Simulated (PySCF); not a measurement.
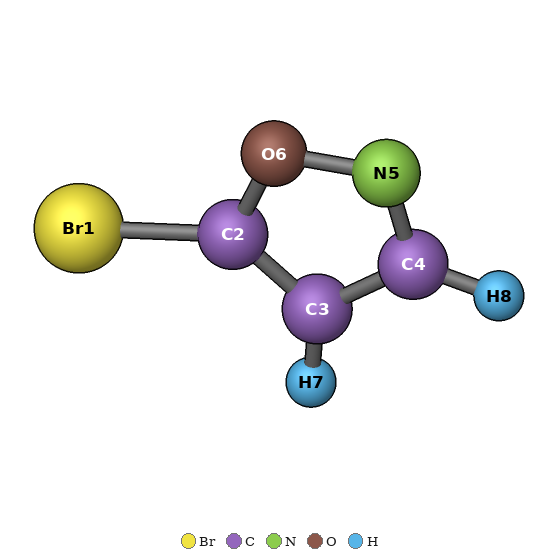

The computed structure is the end point of a GFN2-xTB optimisation. No frequency run is at hand to confirm it as a minimum. Level of theory: delta-SCF UKS SCAN, pcX-2 on the ionised atom, pcseg-1 elsewhere, spin-free X2C (PySCF 2.14.0).

Give the core-electron binding energies (to vacuum) of C2 1s, C3 1s, C4 1s, N5 1s, O6 1s.

| atom | level | binding energy (eV) |
| --- | --- | --- |
| C2 | 1s | 293.5 |
| C3 | 1s | 291.2 |
| C4 | 1s | 292.0 |
| N5 | 1s | 406.2 |
| O6 | 1s | 540.9 |

The geometry is semi-empirical. Around Br such bond lengths and angles can be off by a tenth of an ångström or more and by several degrees, and values that hang on the shape move with them.

Run time: the PySCF run behind this (8 atoms in its input) took 32 s of wall time on one thread (processor not recorded).
